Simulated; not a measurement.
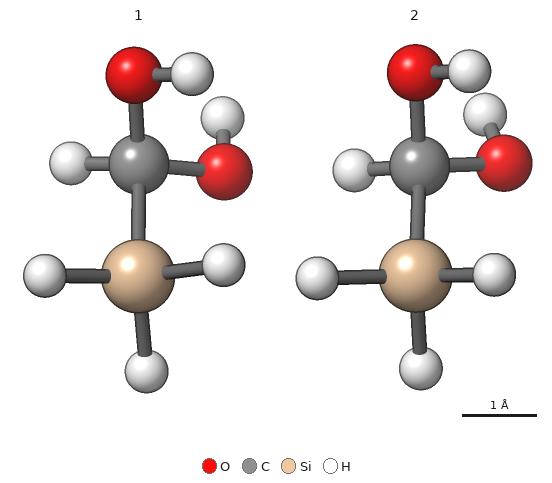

Two geometries of CH₆O₂Si (coarse preliminary run), drawn at one scale. One is the start of a relaxation, the other its converged end. A ball-and-stick model, seen from a free direction.

The calculation used RKS PBE-D4/def2-SVP. Settings: force threshold 0.03 eV/Å; at most 200 steps.

### Which geometry has the lower energy?

Structure 1 is the relaxed one. The start comes from a force field. The energy falls by 0.391 eV in 4 accepted moves (6 points after the start). Largest force component: 2.1 eV/Å at the start, 0.013 eV/Å at the end. The line search rejected the trial steps at points 3, 5 of the run, counted from 0. The largest move after the best rigid fit is that of an H atom, 0.21 Å. By element the largest moves are H 0.21 Å, O 0.13 Å, C 0.08 Å, Si 0.07 Å. Near-neighbour distances that change, for instance: H–Si 1.422 → 1.507 Å, H–O 1.036 → 0.979 Å, C–H 1.099 → 1.117 Å, H–Si 1.521 → 1.504 Å. Bond angles that change, for instance: O–C–O 104.5° → 112.9°, O–C–Si 114.1° → 106.7°, C–Si–H 112.7° → 107.1°. Cost: 12 s on 2 threads of Arm Neoverse V1, with other jobs on the host.
